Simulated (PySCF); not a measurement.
**TaC (doublet): density, localisation and related maps**

```xyz
2

Ta    0.0000    0.0000   -0.1075
C     0.0000    0.0000    1.6215
```

Core potentials replace the inner electrons of Ta.

Computed with PySCF 2.14.0, PBE0/cc-pVDZ(-PP), non-relativistic Hamiltonian with scalar-relativistic core potentials where named, at a bond length of 1.729 Å.

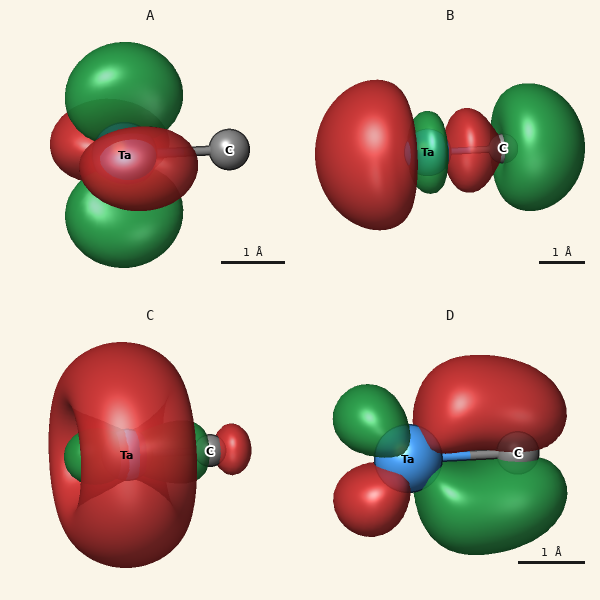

Figure 1. Four frontier β-spin orbitals, each drawn at the value that holds 80 % of its norm (green and red are the two phases), in no order; of a degenerate pair one member is drawn.

> Name the orbitals and rank them from lowest to highest energy.

Orbital D: π, occupied in this spin, −7.00 eV; bonding, with no node between the atoms.
Orbital C: σ, occupied in this spin, −5.86 eV; mainly on Ta (90 %).
Orbital B: σ, empty in this spin, −3.55 eV; shared between the atoms (Ta 55 %, C 45 %).
Orbital A: δ, empty in this spin, −2.81 eV; almost wholly on Ta.

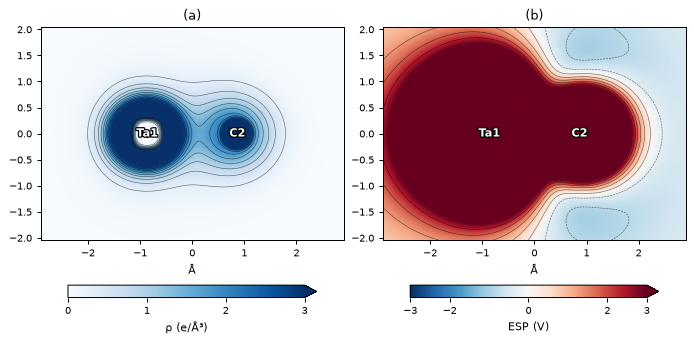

Figure 2. (a) electron density; (b) electrostatic potential on a plane that holds the molecular axis.

> Interpret the plot.

- The section cuts through Ta and C sites.
- C–Ta (1.73 Å): the density is about 1.8 e/Å³ at the midpoint, with its minimum of 1.6 e/Å³ about 0.7 Å from C.
- In this plane, outside the dense part of the molecule, the potential is most negative (−1.0 V) near C2.

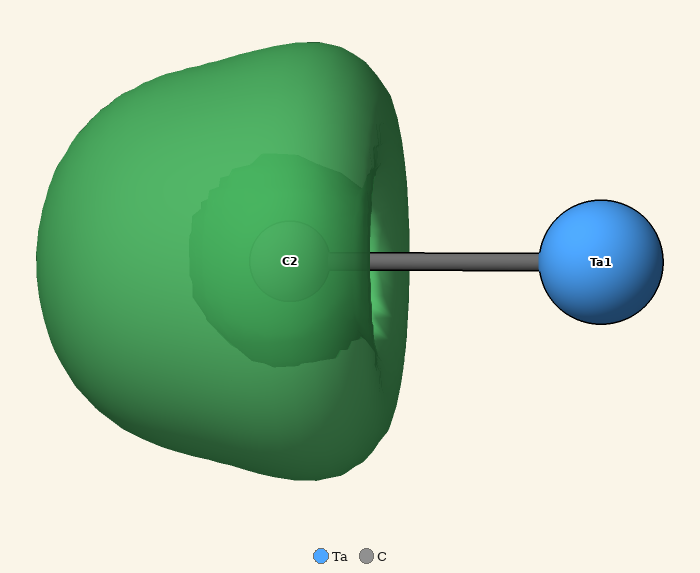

Figure 3. Isosurface of the ELF at 0.75 (green), seen from one side. Only the valence region is drawn (cores and ρ < 0.01 e/Å³ removed).

> Describe the localisation domains.

At this value the surface marks out one ring or bowl of non-bonding electrons around C.


C–Ta (1.73 Å): the ELF peaks at about 0.70 in the valence shell of C, 0.6 Å from its nucleus, and is about 0.45 at the midpoint.

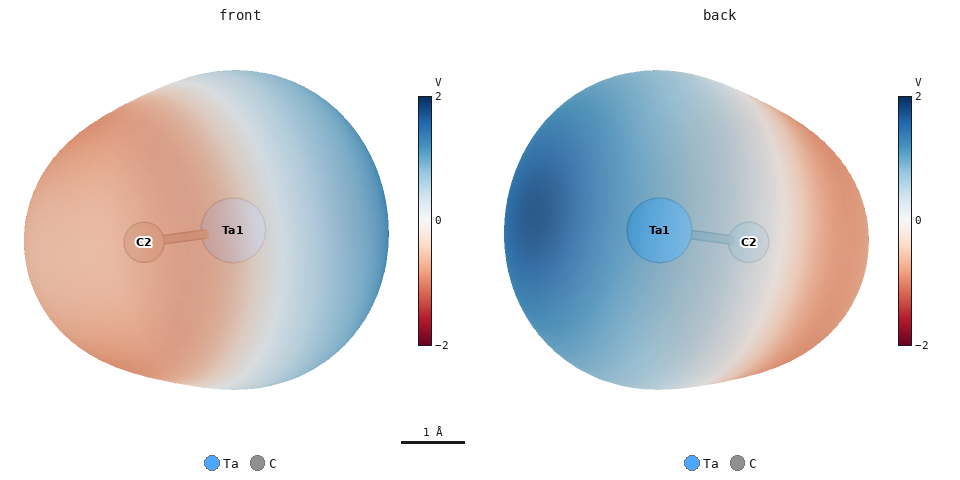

Figure 4. The electrostatic potential painted on the density surface at 0.001 e/bohr³, seen from the front and from behind; red is negative and blue positive.

> Describe the electrostatic potential map.

The most negative region (about −0.9 V) lies over C2, the most positive (about +1.8 V) over Ta1.
